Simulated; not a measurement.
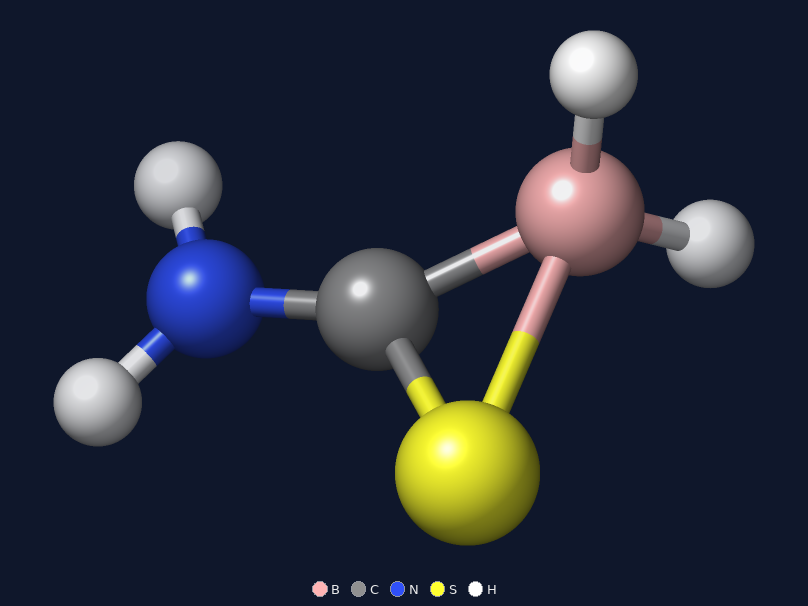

The computed structure is the end point of a PBE-D4/def2-SVP optimisation. No frequency run is at hand to confirm it as a minimum. Level of theory: RKS PBE-D4/def2-SVP.

What is the dipole moment?

Answer. 4.72 D.

Give the dispersion correction at this level.

Answer. −15.2 kJ/mol.

The run behind this (8 atoms in its input) took 23 s of wall time on 2 threads of Arm Neoverse V2. The host was shared with other jobs. The program was a development build.
